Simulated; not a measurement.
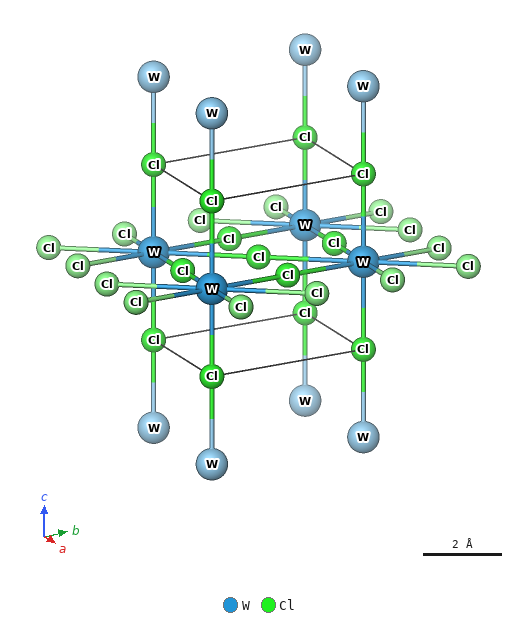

Figure 1. The structure as given in the input (ball-and-stick view of the cell of the calculation, seen slightly off an axis; neighbours outside the cell are drawn fainter).

# WCl$_{4}$: single-point calculation

The run: single-point calculation of WCl$_{4}$ (P6/mmm, 5 atoms in the cell). Method and program: DFT, PBE, plane waves, PAW, spin-polarised.

The structure was made by a generator, so it may or may not be a known phase. Some settings of this run were made unusual or wrong on purpose.

**Input**
```yaml
crystal:
  lattice:
    - [5.5972847698, 0.0, 0.0]
    - [-2.7986423849, 4.8473908029, 0.0]
    - [0.0, 0.0, 4.6046060059]
  atoms:
    - { symbol: W, position: [0.0, 0.0, 0.5], spin: 1.6 }
    - { symbol: Cl, position: [0.5, 0.0, 0.5] }
    - { symbol: Cl, position: [0.0, 0.5, 0.5] }
    - { symbol: Cl, position: [0.5, 0.5, 0.5] }
    - { symbol: Cl, position: [0.0, 0.0, 0.0] }
basis:
  ecutwfc: 420
kpoints:
  mp_grid: { grid: [12, 11, 9] }
hamiltonian:
  xc: pbe
scf:
  occupations: { method: gaussian, width: 0.1 }
  max_iter: 80
output:
  forces: true
  eigenvalues: true
  stress: true
magnetization:
  spin_polarized: true
```

Hardware: 1 thread of Intel Xeon (Granite Rapids), 32 GiB of memory available, shared host.

Run as:
```bash
dft run input.yaml --threads 1 --pin off --max-ram 2560MiB --backend cpu --events-out ev --progress --plain --runs-dir out
```

**Output**
```
Warning: crystal.symmetry: narrowed to the stabiliser of the k-point mesh — unitary ops 24 → 4; excluded 20 operations that carry a point of the 12×11×9 mesh (shift [0, 0, 0]) off the mesh (the run samples exactly the mesh kpoints.mp_grid names, as under crystal.symmetry.detect: false, and its converged state has the mesh's symmetry, not the crystal's; ε∞, the Born charges and the force constants of a linear response (`dielectric:` by the response, `phonons.method: dfpt`) are averaged over those of the crystal's operations that the state keeps within a tolerance, where `mesh_tensors`, `unaveraged_element` or `gamma_mean_max_change_ev_ang2` stands beside them; a row that `dielectric.field_direction` solves alone is averaged likewise, with nothing beside; a Γ-centred mesh of equal divisions is mapped onto itself by every operation and keeps the whole group, as does a half-shifted one under kpoints.further_shifts: images)
Engine: dft, x86_64-unknown-linux-gnu
Pseudopotentials: kind: paw
Pseudopotential: W, paw, valence charge 14, recommended cutoff 420 eV (normal), W.paw
Pseudopotential: Cl, paw, valence charge 7, recommended cutoff 420 eV (normal), Cl.paw
Functional definition: PBE
  parameter kappa = 0.804
  parameter beta = 0.06672455060314922
  exchange = pbe_x(kappa = kappa, mu = beta*pi^2/3)
  correlation = pbe_c(beta = beta)
Crystal: 5 atoms, lattice volume = 124.933 Å³
Basis set: ecut = 420 eV, 2427 PW (Γ), exchange–correlation on 80×80×64 points (8 copies of the dense FFT grid, shifted against one another)
Bands: 27, of which v1, the nominal top of the filled ones, is band 21 counted from 1 (20 counted from 0)
Symmetry: 4 space group operations
k-points: 335 of 1188
Non-local potential: W, projectors of the file, l = 0: 3, l = 1: 2, l = 2: 2, l = 3: 1
Non-local potential: Cl, projectors of the file, l = 0: 2, l = 1: 2, l = 2: 2
PAW form: soft (Blöchl's): semilocal exchange-correlation on the pseudo side does not see the compensation charge
PAW one-centre angular grid: W, 590 points (default); XC on 64 Gauss nodes
PAW one-centre angular grid: Cl, 110 points (default); XC on 64 Gauss nodes
Initial density: superposition of atomic densities (chi_scale 0.1, normalization cell, long waves kept (reshape's long-wave potential 0.01 eV rms))
Starting moments: Σ|m| = 1.6 μB on 1 of 5 sites
Initial wavefunctions: pseudopotential atomic-orbital guess
Functional: x = pbe(κ = 0.804, μ = 0.2195149727645171), c = pbe(β = 0.06672455060314922)
iter 1 solved again at ethr=2.21e-3 eV; its pass at ethr=3.10e-3 eV (dr2=9.26e-1 eV) is discarded
SCF iter   1: F=—  HF=-14701.547865 eV  |F-HF|=—  |Δ(HF+E_count)|=         —  Δρ=1.36e-2 (↑1.36e-2 ↓1.25e-2)  dr2=9.24e-1  dr2_m=2.13e-2  M=1.451 μB ∫|m|=1.583 μB  β_m=0.30  ethr=2.21e-3  ⟨swp⟩=1.0  Hψ=108916  notcnv=0
Mixer restart at iter 1: flushing history
preconditioner: auto → Kerker (q_TF=auto, 2.275 Å⁻¹)  [metal: Δε(μ)=0.001 eV  Ē_g=9.056 eV  σ=0.100 eV  W_gap=0.01  n_scr=26 (ndim 8)  ℏωp=19.4 eV  f_vac=0.135  D(μ)=4.26/eV (n_scr^D=26)]
spin=Collinear: Kerker preconditioning applied to the charge; magnetization (m = ρ↑ − ρ↓) channel mixes plain (no charge-response kernel on spin).
SCF iter   2: F=—  HF=-14701.452074 eV  |F-HF|=—  |Δ(HF+E_count)|=   9.58e-2  Δρ=9.39e-3 (↑9.39e-3 ↓8.83e-3)  dr2=3.33e-1  dr2_m=1.35e-2  M=1.440 μB ∫|m|=1.584 μB  β_m=0.55  ethr=2.20e-3  ⟨swp⟩=1.0  Hψ=18090  notcnv=0
SCF iter   3: F=—  HF=-14701.434232 eV  |F-HF|=—  |Δ(HF+E_count)|=   1.78e-2  Δρ=3.31e-3 (↑3.31e-3 ↓3.04e-3)  dr2=3.64e-2  dr2_m=2.47e-3  M=1.479 μB ∫|m|=1.649 μB  β_m=0.77  ethr=7.93e-4  ⟨swp⟩=2.0  Hψ=24769  notcnv=0  defer=427
SCF iter   4: F=—  HF=-14701.448039 eV  |F-HF|=—  |Δ(HF+E_count)|=   1.38e-2  Δρ=7.34e-4 (↑7.34e-4 ↓7.27e-4)  dr2=3.96e-3  dr2_m=1.83e-4  M=1.539 μB ∫|m|=1.730 μB  β_m=0.89  ethr=8.66e-5  ⟨swp⟩=2.3  Hψ=34092  notcnv=0  defer=449
SCF iter   5: F=—  HF=-14701.450039 eV  |F-HF|=—  |Δ(HF+E_count)|=   2.00e-3  Δρ=3.82e-4 (↑3.73e-4 ↓3.82e-4)  dr2=1.07e-3  dr2_m=8.60e-5  M=1.561 μB ∫|m|=1.755 μB  β_m=0.94  ethr=9.42e-6  ⟨swp⟩=2.6  Hψ=31862  notcnv=0  defer=487
SCF iter   6: F=—  HF=-14701.450250 eV  |F-HF|=—  |Δ(HF+E_count)|=   2.11e-4  Δρ=2.70e-4 (↑2.11e-4 ↓2.70e-4)  dr2=3.82e-4  dr2_m=1.97e-5  M=1.584 μB ∫|m|=1.774 μB  β_m=0.96  ethr=2.54e-6  ⟨swp⟩=2.1  Hψ=26625  notcnv=0  defer=490
SCF iter   7: F=—  HF=-14701.450309 eV  |F-HF|=—  |Δ(HF+E_count)|=   5.97e-5  Δρ=1.73e-4 (↑1.18e-4 ↓1.73e-4)  dr2=9.93e-5  dr2_m=1.38e-5  M=1.593 μB ∫|m|=1.779 μB  β_m=0.98  ethr=9.10e-7  ⟨swp⟩=2.4  Hψ=26806  notcnv=0  defer=493
SCF iter   8: F=—  HF=-14701.450480 eV  |F-HF|=—  |Δ(HF+E_count)|=   1.71e-4  Δρ=1.05e-4 (↑1.05e-4 ↓8.99e-5)  dr2=9.95e-6  dr2_m=9.88e-6  M=1.601 μB ∫|m|=1.782 μB  β_m=0.99  ethr=2.36e-7  ⟨swp⟩=2.4  Hψ=27550  notcnv=0  defer=494
SCF iter   9: F=—  HF=-14701.450515 eV  |F-HF|=—  |Δ(HF+E_count)|=   3.51e-5  Δρ=7.51e-5 (↑7.51e-5 ↓7.01e-5)  dr2=1.11e-6  dr2_m=5.81e-6  M=1.616 μB ∫|m|=1.789 μB  β_m=0.99  ethr=2.37e-8  ⟨swp⟩=2.1  Hψ=31390  notcnv=0  defer=494
SCF iter  10: F=—  HF=-14701.450529 eV  |F-HF|=—  |Δ(HF+E_count)|=   1.42e-5  Δρ=6.83e-5 (↑5.56e-5 ↓6.83e-5)  dr2=1.56e-6  dr2_m=4.30e-6  M=1.624 μB ∫|m|=1.793 μB  β_m=1.00  ethr=2.63e-9  ⟨swp⟩=3.2  Hψ=37841  notcnv=0  defer=493
SCF iter  11: F=—  HF=-14701.450553 eV  |F-HF|=—  |Δ(HF+E_count)|=   2.36e-5  Δρ=4.45e-5 (↑4.45e-5 ↓3.14e-5)  dr2=4.07e-6  dr2_m=1.36e-6  M=1.642 μB ∫|m|=1.804 μB  β_m=1.00  ethr=2.63e-9  ⟨swp⟩=3.0  Hψ=41071  notcnv=0  defer=493
SCF iter  12: F=—  HF=-14701.450563 eV  |F-HF|=—  |Δ(HF+E_count)|=   9.92e-6  Δρ=2.18e-5 (↑2.18e-5 ↓1.99e-5)  dr2=2.08e-6  dr2_m=2.77e-7  M=1.657 μB ∫|m|=1.813 μB  β_m=0.96  ethr=2.63e-9  ⟨swp⟩=3.0  Hψ=37879  notcnv=0  defer=494
SCF iter  13: F=—  HF=-14701.450565 eV  |F-HF|=—  |Δ(HF+E_count)|=   1.90e-6  Δρ=9.48e-6 (↑7.36e-6 ↓9.48e-6)  dr2=3.23e-7  dr2_m=3.74e-8  M=1.666 μB ∫|m|=1.818 μB  β_m=0.95  ethr=2.63e-9  ⟨swp⟩=3.4  Hψ=36900  notcnv=0  defer=494
SCF iter  14: F=—  HF=-14701.450565 eV  |F-HF|=—  |Δ(HF+E_count)|=   2.70e-7  Δρ=2.19e-6 (↑1.93e-6 ↓2.19e-6)  dr2=1.96e-8  dr2_m=2.13e-9  M=1.669 μB ∫|m|=1.820 μB  β_m=0.98  ethr=7.68e-10  ⟨swp⟩=2.0  Hψ=29126  notcnv=0  defer=494
SCF iter  15: F=-14701.450565 eV  HF=-14701.450565 eV  |F-HF|=1.49e-9  |Δ(HF+E_count)|=   3.89e-8  Δρ=7.05e-7 (↑5.50e-7 ↓7.05e-7)  dr2=3.41e-9  dr2_m=5.54e-11  M=1.669 μB ∫|m|=1.821 μB  ethr=4.67e-11  ⟨swp⟩=4.6  Hψ=72036  notcnv=0
SCF 1 converged in 15 iterations: F = -14701.450565 eV  dr2 = 3.41e-9
  greatest PAW one-centre occupation: 1.000 electrons in one spin orbital (limit 2), on the W atom at site 0 (counted from 0), in its partial waves of l = 0
```

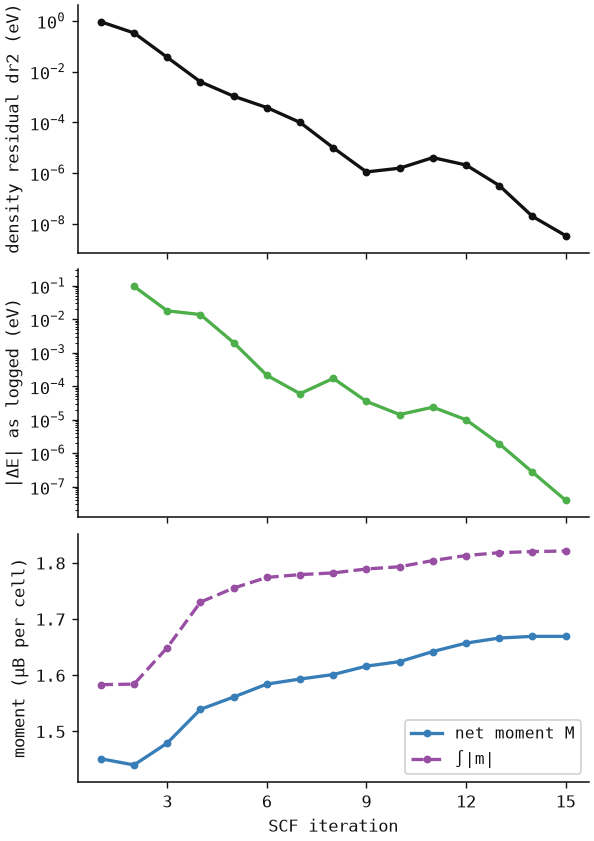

Figure 2. Convergence of the self-consistent field: density residual dr2, size of the energy change and magnetic moment against the SCF iteration. The residual comes down, with one marked jump up, by a factor of about 2.5, at step 11. The net moment goes from 1.5 to 1.7 μB per cell.

```
SCF converged after 15 iterations
Magnetization: 1.6692 μB (21.8346 up, 20.1654 down)
Absolute magnetization: 1.8179 μB (∫|ρ↑−ρ↓|, with the PAW one-centre terms)
Spin contamination: 0.0507 ħ² per cell (⟨S²⟩ above its minimum at these occupations)
Per-site moments (μB) at R_I (Å): [(0.9321316431903737, 0.949699988716875), (0.030685023987213993, 1.1544399837757113), (0.030241760918162146, 1.1544399837757113), (0.028543822192713935, 1.1544399837757113), (0.0062868664332340505, 0.949699988716875)]
Free energy (F): -14701.450565 eV
Harris-Foulkes:  -14701.450565 eV  (|F-HF|=1.49e-9)
Internal energy: -14701.423426 eV  (E = F + TS)
E sigma→0 (E₀):  -14701.436996 eV
Entropy (-TS):   -0.027139 eV (-5.428 meV/atom)
Fermi energy:    5.127025 eV
--- Per-component energies (eV) ---
  E_band       = -387.591244
  E_kinetic    = 1089.450777
  E_local      = -2664.494553  (includes V_loc(G=0)·N_el)
  E_nonlocal   = 117.198135
  E_hartree    = 951.385640
  E_xc         = -690.207933
  E_vxc        = -720.079041  (∫ρ·V_xc dr)
  E_paw        = -11199.380245  (= ΣΔE_a)
  E_vpaw       = -112.437983  (= ΣTr[D̂ρ^β])
  E_aug_tail   = 0.000306  (compensation charges beyond the density's cutoff)
  E_ewald      = -2305.375553
  E_smearing   = -0.027139  (= −TS)
  E_closure    = 0.000000  (closes the sum)
  Σ components = -14701.450565   (vs F -14701.450565, Δ=0.00e0)
--- Forces (eV/Å), atoms counted from 1 ---
  atom   1  W     -0.00000000     0.00000000     0.00000000
  atom   2  Cl     0.00000000     0.00000000     0.00000000
  atom   3  Cl     0.00000000     0.00000000     0.00000000
  atom   4  Cl     0.00000000    -0.00000000     0.00000000
  atom   5  Cl    -0.00000000    -0.00000000     0.00000000
  max |Σ_I F_I| component: 1.10e-29 eV/Å
--- Stress (GPa, compression-positive) ---
        0.116221      -0.028326       0.000000
       -0.028326       0.033458       0.000000
        0.000000       0.000000      -0.780557
  P = ⅓ Tr σ = -0.2103 GPa (-2.103 kbar)
--- Band table (eV; the first three rows and the last of 670) ---
  k-point 0 ↑: bands = ["-70.4108", "-34.7413", "-34.6965", "-34.6951", "-12.3112", "-10.9853", "-9.1787", "-9.1777", "-0.7238", "-0.6698", "-0.6256", "-0.6246", "1.2336", "1.2341", "1.8517", "3.1956", "3.1966", "3.3810", "3.3819", "3.7588", "4.2075", "4.2117", "4.3245", "5.3899", "5.3901", "6.5501", "10.0214"]
  k-point 1 ↑: bands = ["-70.4108", "-34.7427", "-34.6965", "-34.6951", "-12.2434", "-10.9871", "-9.1770", "-9.1761", "-1.0724", "-0.7198", "-0.6100", "-0.6091", "1.0192", "1.0198", "1.7283", "3.1661", "3.1671", "3.7013", "3.7022", "3.7601", "4.2113", "4.2155", "4.4138", "5.3911", "5.3913", "7.1733", "10.2335"]
  k-point 2 ↑: bands = ["-70.4108", "-34.7462", "-34.6964", "-34.6951", "-12.0605", "-10.9950", "-9.1728", "-9.1719", "-1.9500", "-0.7097", "-0.5612", "-0.5603", "0.6061", "0.6068", "1.5141", "3.0931", "3.0941", "3.7633", "4.2206", "4.2248", "4.3995", "4.4003", "4.5174", "5.3948", "5.3950", "8.7544", "10.8199"]
  k-point 334 ↓: bands = ["-69.7922", "-34.1303", "-33.7564", "-33.7520", "-11.6240", "-10.3818", "-9.9044", "-9.1084", "-3.2204", "-0.8781", "-0.4791", "-0.1906", "0.8287", "1.2115", "1.5580", "2.2794", "2.4219", "2.6179", "3.1794", "5.0504", "5.6789", "6.5650", "6.6654", "7.8750", "9.0457", "10.8710", "11.4997"]
```

**What the run reported**

```tsv
quantity	value
outcome	converged
space group (tolerance 0.01 Å)	P6/mmm (191)
electrons treated	42
free energy	−14701.4506 eV
Fermi energy	5.127 eV
gap on the k-point mesh	none (metallic)
net moment of the cell	1.67 μB
integrated absolute moment	1.82 μB
pressure	−0.21 GPa
largest force (length of the vector)	under 0.001 eV/Å
wall time	2 min
peak memory	1.5 GiB
```

**What went wrong**

A setting was made wrong on purpose: a mesh that breaks the symmetry (`kpoints.mp_grid.grid`). The mesh lacks the symmetry of the lattice, so spurious forces and shear stress can appear. The program still converged, but the numbers can't be taken as results for the intended system. The program warns: the k-point mesh lowers the symmetry that the run can use.
